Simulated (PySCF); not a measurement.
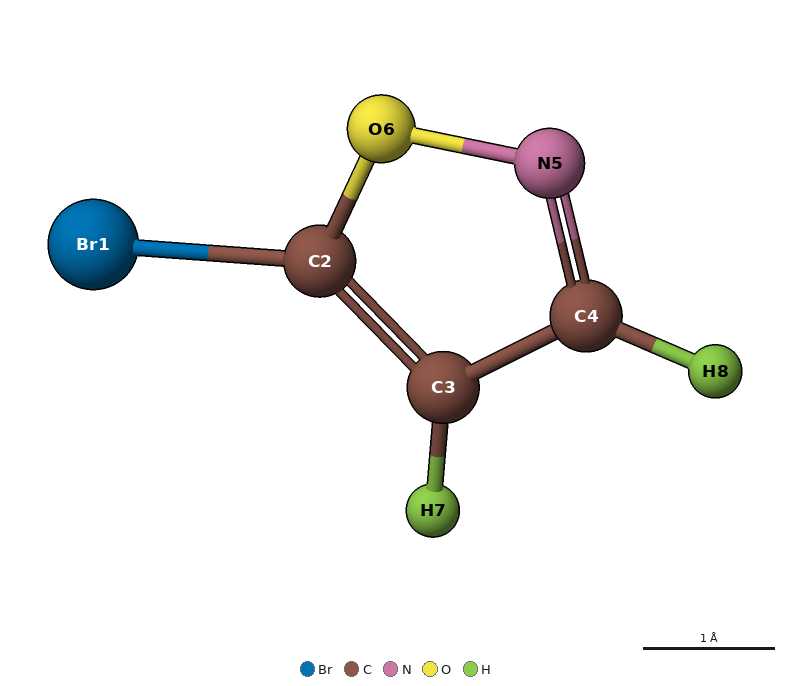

The view is orthographic, and the bar gives the scale. Computed geometry: PBE0-D3(BJ)/def2-SVP optimisation. No frequency run is at hand to confirm it as a minimum.

Give an XYZ file in the frame of the picture: x to the right, y up, z towards the viewer, origin at the mean of the atomic positions.

```xyz
8
C3H2BrNO
Br  -2.66   0.41  -0.82
C   -0.92   0.28  -0.21
C    0.02  -0.69  -0.35
C    1.12  -0.14   0.36
N    0.84   1.03   0.87
O   -0.45   1.30   0.51
H   -0.06  -1.63  -0.88
H    2.11  -0.56   0.52
```

The PBE0-D3(BJ)/def2-SVP geometry optimisation behind this (8 atoms in its input) took 31 s of wall time on one thread of Intel Xeon 6975P-C, with a peak memory of 0.48 GiB. The host was shared with other jobs, which can slow a run.
